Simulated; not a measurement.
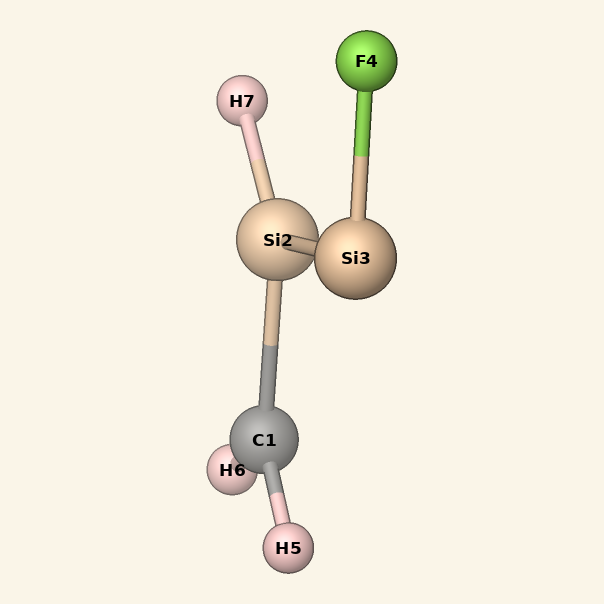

Si2 lies behind Si3. The molecule seen a little off the Si3–Si2 bond, Si3 in front. Atoms fade into the background with distance from the viewer. Computed geometry: PBE-D4/def2-SVP optimisation. No frequency run is at hand to confirm it as a minimum.

Q: What is the torsion angle F4–Si3–Si2–C1? The sign is positive where the front bond must turn clockwise to cover the back bond.

A: 179°, antiperiplanar (anti).

The calculation behind this (7 atoms in its input) needed 15 s (wall time) on 2 threads of Intel Xeon Platinum 8375C. The host was shared, and the program was a development build.
